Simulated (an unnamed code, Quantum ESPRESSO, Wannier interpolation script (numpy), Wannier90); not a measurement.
# 1T CrI2 monolayer: anomalous Hall and Nernst conductivities from Wannier functions, part 2 of 3

Wanted: a Wannier model of 1T CrI2 monolayer with spin–orbit coupling, checked against the run, and its Hall response.

Quantum ESPRESSO and Wannier90; PBE with U = 3.5 eV on Cr, plane waves, spinors with spin–orbit coupling; Wannier interpolation.

So far. Step 4 (Self-consistent run): The run ends ferromagnetic, in the typed pattern.

## 8. Wannier90

Level of this step: PBE+U plane-wave DFT on spinors with spin-orbit coupling, PseudoDojo norm-conserving fully relativistic potentials; Wannier functions (Wannier90).

The subspace is chosen for smoothness across the zone with the frozen states kept; with no localisation steps the functions are the projections of the trial orbitals on that subspace.

File w.win:

```
num_wann = 28
num_bands = 94
exclude_bands = 1-8
dis_win_max = 15.84
dis_froz_max = 2.43
dis_num_iter = 40
dis_conv_tol = 1e-7
dis_mix_ratio = 0.8
num_iter = 0
conv_tol = 1e-6
conv_window = 4
num_print_cycles = 50
guiding_centres = true
spinors = true
spn_formatted = true
write_u_matrices = true
begin projections
f=-0.000000,0.000000,0.500000:s;d
f=0.333333,0.666667,0.601597:s;p
f=0.666667,0.333333,0.398403:s;p
end projections
begin unit_cell_cart
ang
 4.16131751 0.00000000 -0.00000000
 -2.08065875 3.60380667 0.00000000
 -0.00000000 0.00000000 16.21000000
end unit_cell_cart
begin atoms_frac
Cr -0.00000000 0.00000000 0.50000000
I 0.33333333 0.66666667 0.60159733
I 0.66666667 0.33333333 0.39840267
end atoms_frac
mp_grid = 4 4 1
begin kpoints
 0.0000000000 0.0000000000 0.0000000000
 0.0000000000 0.2500000000 0.0000000000
 0.0000000000 0.5000000000 0.0000000000
 ... (the rest of the uniform mesh)
end kpoints
```

Launch:

```sh
$ OMP_NUM_THREADS=1 mpirun -n 4 wannier90.x w > wannier90.out
```

The log of the run:

```text
[excerpt: banners, tables of k-points and intermediate centres left out]
                                    SYSTEM
                                    ------
                              Lattice Vectors (Ang)
                    a_1     4.161318   0.000000  -0.000000
                    a_2    -2.080659   3.603807   0.000000
                    a_3    -0.000000   0.000000  16.210000
                   Unit Cell Volume:     243.09462  (Ang^3)
                        Reciprocal-Space Vectors (Ang^-1)
                    b_1     1.509903   0.871743   0.000000
                    b_2    -0.000000   1.743486  -0.000000
                    b_3     0.000000   0.000000   0.387612
 *----------------------------------------------------------------------------*
 |   Site       Fractional Coordinate          Cartesian Coordinate (Ang)     |
 +----------------------------------------------------------------------------+
 | cr   1   0.00000   0.00000   0.50000   |   -0.00000   0.00000   8.10500    |
 | i    1   0.33333   0.66667   0.60160   |   -0.00000   2.40254   9.75189    |
 | i    2   0.66667   0.33333   0.39840   |    2.08066   1.20127   6.45811    |
 *----------------------------------------------------------------------------*
                                ------------
[... cut ...]
  WF centre and spread   10  (  0.000000,  0.000000,  8.105000 )     0.82418671
  WF centre and spread   11  (  0.000000,  0.000000,  8.105000 )     0.75272099
  WF centre and spread   12  (  0.000000,  0.000000,  8.105000 )     0.82418705
  WF centre and spread   13  ( -0.000019,  2.402549,  9.743369 )     1.29223637
  WF centre and spread   14  ( -0.000019,  2.402549,  9.744405 )     1.27817814
  WF centre and spread   15  ( -0.000000,  2.402538,  9.706162 )     2.25377068
  WF centre and spread   16  (  0.000000,  2.402538,  9.676982 )     2.08453874
  WF centre and spread   17  (  0.000020,  2.410446,  9.690588 )     2.21804348
  WF centre and spread   18  (  0.000020,  2.393542,  9.675104 )     2.05924547
  WF centre and spread   19  ( -0.000000,  2.394273,  9.690587 )     2.21808818
  WF centre and spread   20  ( -0.000000,  2.411915,  9.675103 )     2.05929135
  WF centre and spread   21  (  2.080678,  1.201258,  6.466631 )     1.29223639
  WF centre and spread   22  (  2.080678,  1.201258,  6.465595 )     1.27817816
  WF centre and spread   23  (  2.080659,  1.201269,  6.503838 )     2.25377071
  WF centre and spread   24  (  2.080659,  1.201269,  6.533018 )     2.08453875
  WF centre and spread   25  (  2.080639,  1.193361,  6.519412 )     2.21804350
  WF centre and spread   26  (  2.080639,  1.210264,  6.534896 )     2.05924548
  WF centre and spread   27  (  2.080659,  1.209534,  6.519413 )     2.21808821
  WF centre and spread   28  (  2.080659,  1.191891,  6.534897 )     2.05929135
  Sum of centres and spreads ( 16.645270, 28.830453,226.940000 )    44.78185262
         Spreads (Ang^2)       Omega I      =    33.233864218
        ================       Omega D      =     0.027106326
                               Omega OD     =    11.520882064
    Final Spread (Ang^2)       Omega Total  =    44.781852608
 Writing checkpoint file w.chk... done
 *---------------------------------------------------------------------------*
 |                               PLOTTING                                    |
 *---------------------------------------------------------------------------*
 *===========================================================================*
 *===========================================================================*
 All done: wannier90 exiting
```

Wannier90's subspace iteration was stopped at its cap, which is common practice; the check of the interpolation is the first test of the model.

Read from the output:

- gauge-invariant spread: 33.23 Å²
- diagonal spread: 0.02711 Å²
- off-diagonal spread: 11.52 Å²
- total spread: 44.78 Å²

## 9. Check of the interpolation

Before any sum the model is held against the path.

File w.win:

```
(the same file with)
geninterp = true
```

Launch:

```sh
$ OMP_NUM_THREADS=1 postw90.x w > geninterp.out
```

The log of the run:

```text
[excerpt: banners, tables of k-points and intermediate centres left out]
                                    SYSTEM
                                    ------
                              Lattice Vectors (Ang)
                    a_1     4.161318   0.000000  -0.000000
                    a_2    -2.080659   3.603807   0.000000
                    a_3    -0.000000   0.000000  16.210000
                   Unit Cell Volume:     243.09462  (Ang^3)
                        Reciprocal-Space Vectors (Ang^-1)
                    b_1     1.509903   0.871743   0.000000
                    b_2    -0.000000   1.743486  -0.000000
                    b_3     0.000000   0.000000   0.387612
 *----------------------------------------------------------------------------*
 |   Site       Fractional Coordinate          Cartesian Coordinate (Ang)     |
 +----------------------------------------------------------------------------+
 | cr   1   0.00000   0.00000   0.50000   |   -0.00000   0.00000   8.10500    |
 | i    1   0.33333   0.66667   0.60160   |   -0.00000   2.40254   9.75189    |
 | i    2   0.66667   0.33333   0.39840   |    2.08066   1.20127   6.45811    |
 *----------------------------------------------------------------------------*
 *-------------------------------- POSTW90 -----------------------------------*
 |  Number of Wannier Functions               :                28             |
 |  Number of electrons per state             :                 1             |
 |  Scissor shift applied to conduction bands :             0.000             |
 |  Number of valence bands                   :       not defined             |
 |  Fermi energy (eV)                         :             0.000             |
 |  Output verbosity (1=low, 5=high)          :                 1             |
[... cut ...]
 *----------------------------------------------------------------------------*
 *----------------------------------------------------------------------------*
 *------------------------Generic Band Interpolation--------------------------*
 |  Compute Properties at given k-points      :                 T             |
 |  Calculate band gradients                  :                 F             |
 |  Write data into a single file             :                 T             |
 *----------------------------------------------------------------------------*
 *---------------------------------- K-MESH ----------------------------------*
 +----------------------------------------------------------------------------+
 |                    Distance to Nearest-Neighbour Shells                    |
 |                    ------------------------------------                    |
 |          Shell             Distance (Ang^-1)          Multiplicity         |
 |          -----             -----------------          ------------         |
 +----------------------------------------------------------------------------+
 | The b-vectors are chosen automatically                                     |
 | The following shells are used:                       1,  2                 |
 +----------------------------------------------------------------------------+
 |                        Shell   # Nearest-Neighbours                        |
 |                        -----   --------------------                        |
 |                          1               2                                 |
 |                          2               6                                 |
 +----------------------------------------------------------------------------+
 | Completeness relation is fully satisfied [Eq. (B1), PRB 56, 12847 (1997)]  |
 +----------------------------------------------------------------------------+
 |                  b_k Vectors (Ang^-1) and Weights (Ang^2)                  |
 |                  ----------------------------------------                  |
 |            No.         b_k(x)      b_k(y)      b_k(z)        w_b           |
 |            ---        --------------------------------     --------        |
 +----------------------------------------------------------------------------+
 |                           b_k Directions (Ang^-1)                          |
 |                           -----------------------                          |
 |            No.           x           y           z                         |
 |            ---        --------------------------------                     |
 +----------------------------------------------------------------------------+
 Reading restart information from file w.chk :
 written on   at 21:46:09 ... done
 *---------------------------------------------------------------------------*
 |                      Generic Band Interpolation routines                  |
 *---------------------------------------------------------------------------*
 |                                All done.                                  |
 *---------------------------------------------------------------------------*
 *===========================================================================*
 *===========================================================================*
 All done: postw90 exiting
```

Wannier model against the run's bands. The electronic bands at the labelled points (eV, zero at the Fermi level; # counts the bands kept):

```csv
point,#13,#14,#15,#16,#17,#18,#19,#20
Γ,-1.43,-1.09,-1.02,0.14,0.26,2.95,4.20,4.22
M,-2.30,-2.27,-2.10,-0.44,0.38,2.82,2.97,4.32
K,-2.34,-2.20,-2.17,-0.77,0.15,4.34,4.35,4.45
Γ,-1.43,-1.09,-1.02,0.14,0.26,2.95,4.20,4.22
```

The same for DFT:

```csv
point,#13,#14,#15,#16,#17,#18,#19,#20
Γ,-1.43,-1.09,-1.02,0.14,0.26,2.95,3.35,3.66
M,-2.30,-2.27,-2.10,-0.44,0.38,2.82,2.97,3.61
K,-2.31,-2.23,-2.17,-0.80,0.12,3.63,3.81,4.01
Γ,-1.43,-1.09,-1.02,0.14,0.26,2.95,3.35,3.66
```

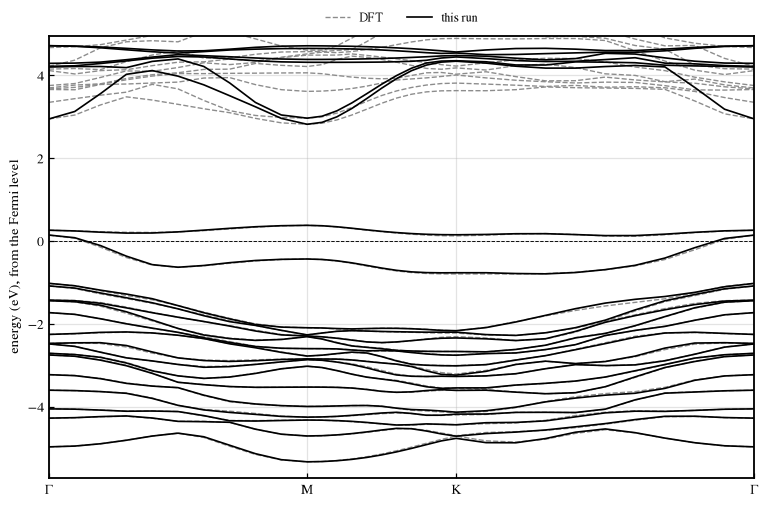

Electronic bands along the path; dashed: DFT.

Read from the output:

- miss along the path near the Fermi energy, r.m.s.: 0.018 eV
- miss along the path near the Fermi energy, largest: 0.0744 eV

## 10. Hall conductivity by postw90

postw90 sums the same curvature point by point at zero temperature, here on a coarse mesh as a check of size and sign.

File w.win:

```
(the same file with)
berry = true
berry_task = ahc
berry_kmesh = 44 44 1
berry_curv_adpt_kmesh = 5
berry_curv_adpt_kmesh_thresh = 100
fermi_energy_min = -1.5709
fermi_energy_max = 0.4291
fermi_energy_step = 0.1
```

Launch:

```sh
$ OMP_NUM_THREADS=1 mpirun -n 4 postw90.x w > ahc.out
```

The log of the run:

```text
[excerpt: banners, tables of k-points and intermediate centres left out]
                                    SYSTEM
                                    ------
                              Lattice Vectors (Ang)
                    a_1     4.161318   0.000000  -0.000000
                    a_2    -2.080659   3.603807   0.000000
                    a_3    -0.000000   0.000000  16.210000
                   Unit Cell Volume:     243.09462  (Ang^3)
                        Reciprocal-Space Vectors (Ang^-1)
                    b_1     1.509903   0.871743   0.000000
                    b_2    -0.000000   1.743486  -0.000000
                    b_3     0.000000   0.000000   0.387612
 *----------------------------------------------------------------------------*
 |   Site       Fractional Coordinate          Cartesian Coordinate (Ang)     |
 +----------------------------------------------------------------------------+
 | cr   1   0.00000   0.00000   0.50000   |   -0.00000   0.00000   8.10500    |
 | i    1   0.33333   0.66667   0.60160   |   -0.00000   2.40254   9.75189    |
 | i    2   0.66667   0.33333   0.39840   |    2.08066   1.20127   6.45811    |
 *----------------------------------------------------------------------------*
 *-------------------------------- POSTW90 -----------------------------------*
 |  Number of Wannier Functions               :                28             |
 |  Number of electrons per state             :                 1             |
 |  Scissor shift applied to conduction bands :             0.000             |
 |  Number of valence bands                   :       not defined             |
 |  Fermi energy     :      21 steps from   -1.571 to    0.429 eV             |
 |  Output verbosity (1=low, 5=high)          :                 1             |
[... cut ...]
 ==========     0.0760    -0.6579   -37.6117
 Fermi energy (ev):   -0.5709
  Points triggering refinement:    0( 0.00%)
 AHC (S/cm)       x          y          z
 ==========     0.0331    -0.2341   -25.1252
 Fermi energy (ev):   -0.4709
  Points triggering refinement:    0( 0.00%)
 AHC (S/cm)       x          y          z
 ==========     0.0050    -0.0903    -6.9537
 Fermi energy (ev):   -0.3709
  Points triggering refinement:    0( 0.00%)
 AHC (S/cm)       x          y          z
 ==========     1.2975     1.0941    58.4744
 Fermi energy (ev):   -0.2709
  Points triggering refinement:    0( 0.00%)
 AHC (S/cm)       x          y          z
 ==========    -0.1764    -0.2239     5.3831
 Fermi energy (ev):   -0.1709
  Points triggering refinement:    0( 0.00%)
 AHC (S/cm)       x          y          z
 ==========     0.0000     0.0000    -0.0000
 Fermi energy (ev):   -0.0709
  Points triggering refinement:    0( 0.00%)
 AHC (S/cm)       x          y          z
 ==========     0.0000     0.0000    -0.0000
 Fermi energy (ev):    0.0291
  Points triggering refinement:    0( 0.00%)
 AHC (S/cm)       x          y          z
 ==========     0.0000     0.0000    -0.0000
 Fermi energy (ev):    0.1291
  Points triggering refinement:    0( 0.00%)
 AHC (S/cm)       x          y          z
 ==========     0.0000     0.0000    -0.0000
 Fermi energy (ev):    0.2291
  Points triggering refinement:    0( 0.00%)
 AHC (S/cm)       x          y          z
 ==========     0.0000     0.0000    -0.0000
 Fermi energy (ev):    0.3291
  Points triggering refinement:    0( 0.00%)
 AHC (S/cm)       x          y          z
 ==========     0.0000     0.0000    -0.0000
 Fermi energy (ev):    0.4291
  Points triggering refinement:    0( 0.00%)
 AHC (S/cm)       x          y          z
 ==========     0.0000     0.0000    -0.0000
 *===========================================================================*
 *===========================================================================*
 All done: postw90 exiting
```

T = 0 K, mesh [44, 44, 1]. Anomalous Hall conductivity, xy against shift of the Fermi energy, zero at the Fermi energy typed for the model:

```csv
shift of the Fermi energy (eV),"anomalous Hall conductivity, xy (e²/h)"
-1.000,0
-0.900,0
-0.800,0
-0.700,-0.02
-0.600,-0.088
-0.500,-0.119
-0.400,-0.163
-0.300,-0.177
-0.200,-0.178
-0.100,-0.157
0.000,-0.105
0.100,-0.029
0.200,0.245
0.300,0.023
0.400,0
0.500,0
0.600,0
0.700,0
0.800,0
0.900,0
1.000,0
```

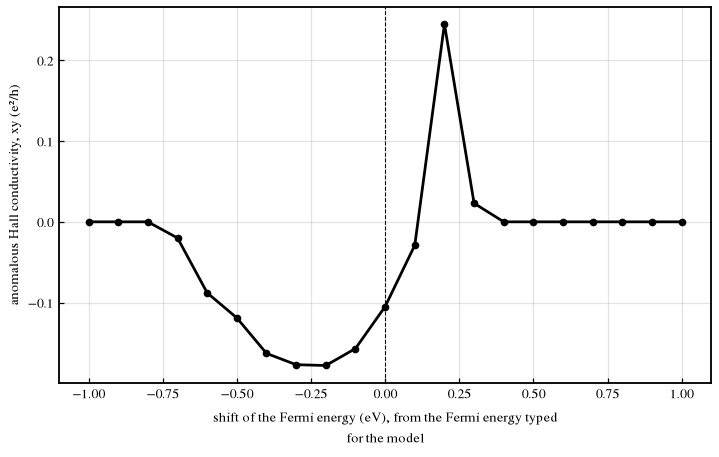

Anomalous Hall conductivity, xy against shift of the Fermi energy.

The scan is centred on the Fermi energy typed for the model. At zero temperature and on this coarse mesh it is a rough check: at zero shift it gives -0.105 against -0.013 from the script's dense sum, whose Fermi energy is moved by +103 meV.

(Continued in part 3 of 3.)

[Logs and program files are shortened in this print: banners, set-up blocks, solver, clock and traceback lines can be left out without a mark of their own.]

[Logs are printed without paths, hosts, clocks, repeated set-up lines and the standing remarks that a program may print on its own settings, such as how far it seeks lower states.]

[Hosts, paths, dates, database ids (printed as entryN), source tags and the programs' standing remarks are cut or masked in the printed files.]

[Where a cell is said to come from a database of computed structures, the database is the Materials Project.]

[Lattice constants of own cells that a recipe calls measured were typed without a cited source.]

[This study's Quantum ESPRESSO runs used version 7.5.]
